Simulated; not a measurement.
WH$_{5}$ClO: molecular dynamics (part 1 of 5)

The run: molecular dynamics of WH$_{5}$ClO. Method and program: RKS PBE0-D4/def2-SVP.

It belongs to a series of runs on one base structure; here: dynamics from the start. Figures and captions count atoms from 1; the log counts them from 0 in places.

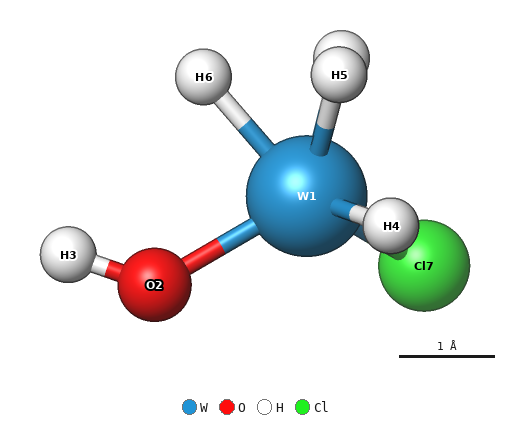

Fig. 1: The structure as given in the input (ball-and-stick view, seen at a tilt; atoms are numbered from 1 in the order of the input). Sticks mark near contacts. Bond lengths as drawn: Cl–W 2.29 Å, H–O 0.96 Å, H–W 1.66 to 1.69 Å and O–W 1.87 Å.

**Input file**
```yaml
crystal:
  periodic: [false, false, false]
  atoms:
    - { symbol: W, position_ang: [0.144983, -0.324444, 0.208094] }
    - { symbol: O, position_ang: [-0.307758, -0.237761, 2.01852] }
    - { symbol: H, position_ang: [-1.103025, 0.111874, 2.435811] }
    - { symbol: H, position_ang: [1.650604, 0.430165, 0.108382] }
    - { symbol: H, position_ang: [0.267597, 1.110097, -0.656676] }
    - { symbol: H, position_ang: [-1.187067, 0.666948, 0.150592] }
    - { symbol: Cl, position_ang: [0.386941, -2.460933, -0.57689] }
    - { symbol: H, position_ang: [-0.761774, -0.247347, -1.190734] }
basis:
  gaussian: { orbitals: def2-SVP }
hamiltonian:
  xc: pbe0
  dispersion: d4
md:
  timestep: 0.25
  n_steps: 150
  ensemble: nvt_nose_hoover
  temperature: 50.0
  initial_velocities: maxwell_boltzmann
  seed: 95155
```

Machine: 1 thread of Arm Neoverse V2, 24 GiB of memory available, shared host.

Launched with:
```bash
dft run input.yaml --threads 1 --pin off --max-ram 2048MiB --backend cpu --events-out ev --progress --plain --runs-dir out
```

**What the program printed**
```
Engine: dft, aarch64-unknown-linux-gnu
Functional definition: PBE0
  parameter a = 0.25
  parameter kappa = 0.804
  parameter beta = 0.06672455060314922
  exchange = (1 - a)*pbe_x(kappa = kappa, mu = beta*pi^2/3) + a*exact_x
  correlation = pbe_c(beta = beta)
943 factors; integrals over basis functions are off by at most 4.2e-4 eV
mean field evaluation 1: about -16461.3264 eV, gradient 4.5e1 eV
mean field evaluation 2: about -16441.7515 eV, gradient 1.1e2 eV
mean field evaluation 4: about -16465.0191 eV, gradient 6.0e0 eV
mean field evaluation 8: about -16465.1584 eV, gradient 5.6e-1 eV
mean field evaluation 16: about -16465.1592 eV, gradient 6.9e-5 eV
mean field -16465.15922594 eV, -605.0834410676 hartree, gradient 6.9e-5 eV, S^2 0.000000; 0 other end points of the search recorded, 0 dependent functions left out
the calculation of the forces begins
reference -16465.15927075 eV, -605.0834427141 hartree; 22, 22 occupied and 67, 67 virtual orbitals, 943 factors
md step     0: t =     0.00 fs  T =    50.0 K  F+E_penalty+E_count = -16465.30820548 eV  E_kin = 0.038778 eV  conserved = -16465.26942748 eV  (29 SCF iters)
these checks for a lower state are left out or cut short: starts, cluster_reference, orbital_swaps, neighbouring_geometries, increment
943 factors; integrals over basis functions are off by at most 4.1e-4 eV
mean field -16465.15915049 eV, -605.0834382948 hartree, gradient 2.1e-5 eV, S^2 0.000000; 0 other end points of the search recorded, 0 dependent functions left out
the calculation of the forces begins
reference -16465.15919529 eV, -605.0834399412 hartree; 22, 22 occupied and 67, 67 virtual orbitals, 943 factors
md step     1: t =     0.25 fs  T =    49.9 K  F+E_penalty+E_count = -16465.30813531 eV  E_kin = 0.038708 eV  conserved = -16465.26942738 eV  (28 SCF iters, 3 dispersion substeps)
[... from here on the SCF iterations and repeated set-up lines of each step are left out, up to the last step ...]
md step     2: t =     0.50 fs  T =    49.6 K  F+E_penalty+E_count = -16465.30792604 eV  E_kin = 0.038499 eV  conserved = -16465.26942709 eV  (28 SCF iters, 3 dispersion substeps)
md step     3: t =     0.75 fs  T =    49.2 K  F+E_penalty+E_count = -16465.30758220 eV  E_kin = 0.038156 eV  conserved = -16465.26942664 eV  (27 SCF iters, 3 dispersion substeps)
md step     4: t =     1.00 fs  T =    48.6 K  F+E_penalty+E_count = -16465.30711087 eV  E_kin = 0.037685 eV  conserved = -16465.26942606 eV  (26 SCF iters, 3 dispersion substeps)
md step     5: t =     1.25 fs  T =    47.8 K  F+E_penalty+E_count = -16465.30652122 eV  E_kin = 0.037096 eV  conserved = -16465.26942539 eV  (27 SCF iters, 3 dispersion substeps)
md step     6: t =     1.50 fs  T =    46.9 K  F+E_penalty+E_count = -16465.30582376 eV  E_kin = 0.036399 eV  conserved = -16465.26942468 eV  (28 SCF iters, 3 dispersion substeps)
md step     7: t =     1.75 fs  T =    45.9 K  F+E_penalty+E_count = -16465.30502972 eV  E_kin = 0.035606 eV  conserved = -16465.26942397 eV  (26 SCF iters, 3 dispersion substeps)
md step     8: t =     2.00 fs  T =    44.8 K  F+E_penalty+E_count = -16465.30415030 eV  E_kin = 0.034727 eV  conserved = -16465.26942329 eV  (28 SCF iters, 3 dispersion substeps)
md step     9: t =     2.25 fs  T =    43.5 K  F+E_penalty+E_count = -16465.30319616 eV  E_kin = 0.033774 eV  conserved = -16465.26942268 eV  (28 SCF iters, 3 dispersion substeps)
md step    10: t =     2.50 fs  T =    42.2 K  F+E_penalty+E_count = -16465.30217697 eV  E_kin = 0.032755 eV  conserved = -16465.26942214 eV  (27 SCF iters, 3 dispersion substeps)
md step    11: t =     2.75 fs  T =    40.8 K  F+E_penalty+E_count = -16465.30110125 eV  E_kin = 0.031680 eV  conserved = -16465.26942167 eV  (27 SCF iters, 3 dispersion substeps)
md step    12: t =     3.00 fs  T =    39.4 K  F+E_penalty+E_count = -16465.29997631 eV  E_kin = 0.030556 eV  conserved = -16465.26942126 eV  (28 SCF iters, 3 dispersion substeps)
md step    13: t =     3.25 fs  T =    37.9 K  F+E_penalty+E_count = -16465.29880855 eV  E_kin = 0.029389 eV  conserved = -16465.26942092 eV  (28 SCF iters, 3 dispersion substeps)
md step    14: t =     3.50 fs  T =    36.3 K  F+E_penalty+E_count = -16465.29760379 eV  E_kin = 0.028185 eV  conserved = -16465.26942069 eV  (27 SCF iters, 3 dispersion substeps)
md step    15: t =     3.75 fs  T =    34.7 K  F+E_penalty+E_count = -16465.29636740 eV  E_kin = 0.026950 eV  conserved = -16465.26942031 eV  (27 SCF iters, 3 dispersion substeps)
md step    16: t =     4.00 fs  T =    33.1 K  F+E_penalty+E_count = -16465.29510539 eV  E_kin = 0.025689 eV  conserved = -16465.26941989 eV  (26 SCF iters, 3 dispersion substeps)
md step    17: t =     4.25 fs  T =    31.5 K  F+E_penalty+E_count = -16465.29382444 eV  E_kin = 0.024409 eV  conserved = -16465.26941940 eV  (27 SCF iters, 3 dispersion substeps)
md step    18: t =     4.50 fs  T =    29.8 K  F+E_penalty+E_count = -16465.29253227 eV  E_kin = 0.023118 eV  conserved = -16465.26941884 eV  (25 SCF iters, 3 dispersion substeps)
md step    19: t =     4.75 fs  T =    28.1 K  F+E_penalty+E_count = -16465.29123782 eV  E_kin = 0.021825 eV  conserved = -16465.26941820 eV  (25 SCF iters, 3 dispersion substeps)
md step    20: t =     5.00 fs  T =    26.5 K  F+E_penalty+E_count = -16465.28995118 eV  E_kin = 0.020540 eV  conserved = -16465.26941749 eV  (26 SCF iters, 3 dispersion substeps)
md step    21: t =     5.25 fs  T =    24.9 K  F+E_penalty+E_count = -16465.28868338 eV  E_kin = 0.019274 eV  conserved = -16465.26941676 eV  (30 SCF iters, 3 dispersion substeps)
md step    22: t =     5.50 fs  T =    23.3 K  F+E_penalty+E_count = -16465.28744584 eV  E_kin = 0.018038 eV  conserved = -16465.26941605 eV  (26 SCF iters, 3 dispersion substeps)
md step    23: t =     5.75 fs  T =    21.7 K  F+E_penalty+E_count = -16465.28624990 eV  E_kin = 0.016844 eV  conserved = -16465.26941538 eV  (27 SCF iters, 3 dispersion substeps)
md step    24: t =     6.00 fs  T =    20.2 K  F+E_penalty+E_count = -16465.28510613 eV  E_kin = 0.015702 eV  conserved = -16465.26941476 eV  (26 SCF iters, 3 dispersion substeps)
md step    25: t =     6.25 fs  T =    18.9 K  F+E_penalty+E_count = -16465.28402388 eV  E_kin = 0.014621 eV  conserved = -16465.26941428 eV  (26 SCF iters, 3 dispersion substeps)
md step    26: t =     6.50 fs  T =    17.5 K  F+E_penalty+E_count = -16465.28301062 eV  E_kin = 0.013610 eV  conserved = -16465.26941394 eV  (26 SCF iters, 3 dispersion substeps)
md step    27: t =     6.75 fs  T =    16.3 K  F+E_penalty+E_count = -16465.28207181 eV  E_kin = 0.012672 eV  conserved = -16465.26941373 eV  (26 SCF iters, 3 dispersion substeps)
md step    28: t =     7.00 fs  T =    15.2 K  F+E_penalty+E_count = -16465.28121082 eV  E_kin = 0.011812 eV  conserved = -16465.26941363 eV  (26 SCF iters, 3 dispersion substeps)
md step    29: t =     7.25 fs  T =    14.2 K  F+E_penalty+E_count = -16465.28042908 eV  E_kin = 0.011032 eV  conserved = -16465.26941364 eV  (26 SCF iters, 3 dispersion substeps)
md step    30: t =     7.50 fs  T =    13.3 K  F+E_penalty+E_count = -16465.27972654 eV  E_kin = 0.010331 eV  conserved = -16465.26941370 eV  (28 SCF iters, 3 dispersion substeps)
md step    31: t =     7.75 fs  T =    12.5 K  F+E_penalty+E_count = -16465.27910219 eV  E_kin = 0.009707 eV  conserved = -16465.26941379 eV  (28 SCF iters, 3 dispersion substeps)
md step    32: t =     8.00 fs  T =    11.8 K  F+E_penalty+E_count = -16465.27855466 eV  E_kin = 0.009161 eV  conserved = -16465.26941385 eV  (28 SCF iters, 3 dispersion substeps)
md step    33: t =     8.25 fs  T =    11.2 K  F+E_penalty+E_count = -16465.27808290 eV  E_kin = 0.008691 eV  conserved = -16465.26941387 eV  (28 SCF iters, 3 dispersion substeps)
md step    34: t =     8.50 fs  T =    10.7 K  F+E_penalty+E_count = -16465.27768667 eV  E_kin = 0.008296 eV  conserved = -16465.26941381 eV  (27 SCF iters, 3 dispersion substeps)
md step    35: t =     8.75 fs  T =    10.3 K  F+E_penalty+E_count = -16465.27736686 eV  E_kin = 0.007977 eV  conserved = -16465.26941367 eV  (27 SCF iters, 3 dispersion substeps)
md step    36: t =     9.00 fs  T =    10.0 K  F+E_penalty+E_count = -16465.27712564 eV  E_kin = 0.007738 eV  conserved = -16465.26941346 eV  (26 SCF iters, 3 dispersion substeps)
md step    37: t =     9.25 fs  T =     9.8 K  F+E_penalty+E_count = -16465.27696636 eV  E_kin = 0.007580 eV  conserved = -16465.26941319 eV  (26 SCF iters, 3 dispersion substeps)
md step    38: t =     9.50 fs  T =     9.7 K  F+E_penalty+E_count = -16465.27689320 eV  E_kin = 0.007509 eV  conserved = -16465.26941291 eV  (26 SCF iters, 3 dispersion substeps)
md step    39: t =     9.75 fs  T =     9.7 K  F+E_penalty+E_count = -16465.27691066 eV  E_kin = 0.007528 eV  conserved = -16465.26941264 eV  (26 SCF iters, 3 dispersion substeps)
md step    40: t =    10.00 fs  T =     9.9 K  F+E_penalty+E_count = -16465.27702297 eV  E_kin = 0.007642 eV  conserved = -16465.26941244 eV  (26 SCF iters, 3 dispersion substeps)
md step    41: t =    10.25 fs  T =    10.1 K  F+E_penalty+E_count = -16465.27723340 eV  E_kin = 0.007855 eV  conserved = -16465.26941233 eV  (26 SCF iters, 3 dispersion substeps)
md step    42: t =    10.50 fs  T =    10.5 K  F+E_penalty+E_count = -16465.27754364 eV  E_kin = 0.008167 eV  conserved = -16465.26941235 eV  (26 SCF iters, 3 dispersion substeps)
md step    43: t =    10.75 fs  T =    11.1 K  F+E_penalty+E_count = -16465.27795336 eV  E_kin = 0.008578 eV  conserved = -16465.26941252 eV  (25 SCF iters, 3 dispersion substeps)
md step    44: t =    11.00 fs  T =    11.7 K  F+E_penalty+E_count = -16465.27845981 eV  E_kin = 0.009087 eV  conserved = -16465.26941288 eV  (30 SCF iters, 3 dispersion substeps)
md step    45: t =    11.25 fs  T =    12.5 K  F+E_penalty+E_count = -16465.27905781 eV  E_kin = 0.009687 eV  conserved = -16465.26941340 eV  (24 SCF iters, 3 dispersion substeps)
md step    46: t =    11.50 fs  T =    13.4 K  F+E_penalty+E_count = -16465.27973979 eV  E_kin = 0.010371 eV  conserved = -16465.26941406 eV  (24 SCF iters, 3 dispersion substeps)
md step    47: t =    11.75 fs  T =    14.4 K  F+E_penalty+E_count = -16465.28049617 eV  E_kin = 0.011129 eV  conserved = -16465.26941481 eV  (24 SCF iters, 3 dispersion substeps)
md step    48: t =    12.00 fs  T =    15.4 K  F+E_penalty+E_count = -16465.28131587 eV  E_kin = 0.011952 eV  conserved = -16465.26941561 eV  (24 SCF iters, 3 dispersion substeps)
md step    49: t =    12.25 fs  T =    16.5 K  F+E_penalty+E_count = -16465.28218692 eV  E_kin = 0.012826 eV  conserved = -16465.26941643 eV  (24 SCF iters, 3 dispersion substeps)
md step    50: t =    12.50 fs  T =    17.7 K  F+E_penalty+E_count = -16465.28309714 eV  E_kin = 0.013739 eV  conserved = -16465.26941723 eV  (24 SCF iters, 3 dispersion substeps)
md step    51: t =    12.75 fs  T =    18.9 K  F+E_penalty+E_count = -16465.28403475 eV  E_kin = 0.014681 eV  conserved = -16465.26941798 eV  (24 SCF iters, 3 dispersion substeps)
md step    52: t =    13.00 fs  T =    20.2 K  F+E_penalty+E_count = -16465.28498890 eV  E_kin = 0.015639 eV  conserved = -16465.26941862 eV  (27 SCF iters, 3 dispersion substeps)
md step    53: t =    13.25 fs  T =    21.4 K  F+E_penalty+E_count = -16465.28595002 eV  E_kin = 0.016605 eV  conserved = -16465.26941913 eV  (26 SCF iters, 3 dispersion substeps)
md step    54: t =    13.50 fs  T =    22.7 K  F+E_penalty+E_count = -16465.28690994 eV  E_kin = 0.017570 eV  conserved = -16465.26941955 eV  (26 SCF iters, 3 dispersion substeps)
md step    55: t =    13.75 fs  T =    23.9 K  F+E_penalty+E_count = -16465.28786180 eV  E_kin = 0.018528 eV  conserved = -16465.26941991 eV  (26 SCF iters, 3 dispersion substeps)
md step    56: t =    14.00 fs  T =    25.1 K  F+E_penalty+E_count = -16465.28879981 eV  E_kin = 0.019473 eV  conserved = -16465.26942023 eV  (25 SCF iters, 3 dispersion substeps)
md step    57: t =    14.25 fs  T =    26.3 K  F+E_penalty+E_count = -16465.28971881 eV  E_kin = 0.020398 eV  conserved = -16465.26942054 eV  (25 SCF iters, 3 dispersion substeps)
md step    58: t =    14.50 fs  T =    27.5 K  F+E_penalty+E_count = -16465.29061374 eV  E_kin = 0.021301 eV  conserved = -16465.26942087 eV  (25 SCF iters, 3 dispersion substeps)
md step    59: t =    14.75 fs  T =    28.6 K  F+E_penalty+E_count = -16465.29147924 eV  E_kin = 0.022174 eV  conserved = -16465.26942124 eV  (25 SCF iters, 3 dispersion substeps)
md step    60: t =    15.00 fs  T =    29.7 K  F+E_penalty+E_count = -16465.29230921 eV  E_kin = 0.023012 eV  conserved = -16465.26942168 eV  (25 SCF iters, 3 dispersion substeps)
md step    61: t =    15.25 fs  T =    30.7 K  F+E_penalty+E_count = -16465.29309658 eV  E_kin = 0.023808 eV  conserved = -16465.26942218 eV  (26 SCF iters, 3 dispersion substeps)
md step    62: t =    15.50 fs  T =    31.7 K  F+E_penalty+E_count = -16465.29383338 eV  E_kin = 0.024554 eV  conserved = -16465.26942272 eV  (25 SCF iters, 3 dispersion substeps)
md step    63: t =    15.75 fs  T =    32.5 K  F+E_penalty+E_count = -16465.29451091 eV  E_kin = 0.025240 eV  conserved = -16465.26942328 eV  (25 SCF iters, 3 dispersion substeps)
md step    64: t =    16.00 fs  T =    33.3 K  F+E_penalty+E_count = -16465.29512016 eV  E_kin = 0.025859 eV  conserved = -16465.26942382 eV  (25 SCF iters, 3 dispersion substeps)
md step    65: t =    16.25 fs  T =    34.0 K  F+E_penalty+E_count = -16465.29565244 eV  E_kin = 0.026402 eV  conserved = -16465.26942430 eV  (26 SCF iters, 3 dispersion substeps)
md step    66: t =    16.50 fs  T =    34.6 K  F+E_penalty+E_count = -16465.29609996 eV  E_kin = 0.026859 eV  conserved = -16465.26942468 eV  (27 SCF iters, 3 dispersion substeps)
md step    67: t =    16.75 fs  T =    35.1 K  F+E_penalty+E_count = -16465.29645652 eV  E_kin = 0.027227 eV  conserved = -16465.26942493 eV  (27 SCF iters, 3 dispersion substeps)
md step    68: t =    17.00 fs  T =    35.5 K  F+E_penalty+E_count = -16465.29671801 eV  E_kin = 0.027500 eV  conserved = -16465.26942503 eV  (30 SCF iters, 3 dispersion substeps)
md step    69: t =    17.25 fs  T =    35.7 K  F+E_penalty+E_count = -16465.29688277 eV  E_kin = 0.027676 eV  conserved = -16465.26942495 eV  (25 SCF iters, 3 dispersion substeps)
md step    70: t =    17.50 fs  T =    35.8 K  F+E_penalty+E_count = -16465.29695163 eV  E_kin = 0.027757 eV  conserved = -16465.26942461 eV  (25 SCF iters, 3 dispersion substeps)
md step    71: t =    17.75 fs  T =    35.8 K  F+E_penalty+E_count = -16465.29692824 eV  E_kin = 0.027746 eV  conserved = -16465.26942425 eV  (25 SCF iters, 3 dispersion substeps)
md step    72: t =    18.00 fs  T =    35.6 K  F+E_penalty+E_count = -16465.29681799 eV  E_kin = 0.027648 eV  conserved = -16465.26942379 eV  (25 SCF iters, 3 dispersion substeps)
md step    73: t =    18.25 fs  T =    35.4 K  F+E_penalty+E_count = -16465.29662803 eV  E_kin = 0.027470 eV  conserved = -16465.26942327 eV  (26 SCF iters, 3 dispersion substeps)
md step    74: t =    18.50 fs  T =    35.1 K  F+E_penalty+E_count = -16465.29636642 eV  E_kin = 0.027221 eV  conserved = -16465.26942274 eV  (25 SCF iters, 3 dispersion substeps)
md step    75: t =    18.75 fs  T =    34.7 K  F+E_penalty+E_count = -16465.29604148 eV  E_kin = 0.026909 eV  conserved = -16465.26942224 eV  (25 SCF iters, 3 dispersion substeps)
md step    76: t =    19.00 fs  T =    34.2 K  F+E_penalty+E_count = -16465.29566108 eV  E_kin = 0.026541 eV  conserved = -16465.26942180 eV  (27 SCF iters, 3 dispersion substeps)
md step    77: t =    19.25 fs  T =    33.7 K  F+E_penalty+E_count = -16465.29523211 eV  E_kin = 0.026124 eV  conserved = -16465.26942145 eV  (27 SCF iters, 3 dispersion substeps)
md step    78: t =    19.50 fs  T =    33.1 K  F+E_penalty+E_count = -16465.29476007 eV  E_kin = 0.025664 eV  conserved = -16465.26942120 eV  (26 SCF iters, 3 dispersion substeps)
md step    79: t =    19.75 fs  T =    32.4 K  F+E_penalty+E_count = -16465.29424892 eV  E_kin = 0.025164 eV  conserved = -16465.26942104 eV  (26 SCF iters, 3 dispersion substeps)
md step    80: t =    20.00 fs  T =    31.8 K  F+E_penalty+E_count = -16465.29370110 eV  E_kin = 0.024628 eV  conserved = -16465.26942096 eV  (26 SCF iters, 3 dispersion substeps)
md step    81: t =    20.25 fs  T =    31.0 K  F+E_penalty+E_count = -16465.29311782 eV  E_kin = 0.024056 eV  conserved = -16465.26942094 eV  (26 SCF iters, 3 dispersion substeps)
md step    82: t =    20.50 fs  T =    30.2 K  F+E_penalty+E_count = -16465.29249949 eV  E_kin = 0.023449 eV  conserved = -16465.26942092 eV  (28 SCF iters, 3 dispersion substeps)
md step    83: t =    20.75 fs  T =    29.4 K  F+E_penalty+E_count = -16465.29184625 eV  E_kin = 0.022807 eV  conserved = -16465.26942089 eV  (28 SCF iters, 3 dispersion substeps)
md step    84: t =    21.00 fs  T =    28.5 K  F+E_penalty+E_count = -16465.29115862 eV  E_kin = 0.022130 eV  conserved = -16465.26942080 eV  (27 SCF iters, 3 dispersion substeps)
md step    85: t =    21.25 fs  T =    27.6 K  F+E_penalty+E_count = -16465.29043805 eV  E_kin = 0.021420 eV  conserved = -16465.26942062 eV  (27 SCF iters, 3 dispersion substeps)
md step    86: t =    21.50 fs  T =    26.7 K  F+E_penalty+E_count = -16465.28968736 eV  E_kin = 0.020680 eV  conserved = -16465.26942036 eV  (27 SCF iters, 3 dispersion substeps)
md step    87: t =    21.75 fs  T =    25.7 K  F+E_penalty+E_count = -16465.28891096 eV  E_kin = 0.019915 eV  conserved = -16465.26941997 eV  (28 SCF iters, 3 dispersion substeps)
md step    88: t =    22.00 fs  T =    24.7 K  F+E_penalty+E_count = -16465.28811506 eV  E_kin = 0.019129 eV  conserved = -16465.26941948 eV  (28 SCF iters, 3 dispersion substeps)
md step    89: t =    22.25 fs  T =    23.6 K  F+E_penalty+E_count = -16465.28730740 eV  E_kin = 0.018332 eV  conserved = -16465.26941891 eV  (28 SCF iters, 3 dispersion substeps)
md step    90: t =    22.50 fs  T =    22.6 K  F+E_penalty+E_count = -16465.28649692 eV  E_kin = 0.017531 eV  conserved = -16465.26941831 eV  (28 SCF iters, 3 dispersion substeps)
md step    91: t =    22.75 fs  T =    21.6 K  F+E_penalty+E_count = -16465.28569319 eV  E_kin = 0.016737 eV  conserved = -16465.26941770 eV  (30 SCF iters, 3 dispersion substeps)
md step    92: t =    23.00 fs  T =    20.6 K  F+E_penalty+E_count = -16465.28490585 eV  E_kin = 0.015959 eV  conserved = -16465.26941713 eV  (28 SCF iters, 3 dispersion substeps)
```

The PBE0-D4/def2-SVP dynamics run behind this (8 atoms in its input) took 9.7 min of wall time on one thread of Arm Neoverse V2. The machine was shared with other jobs. The program was a development build.
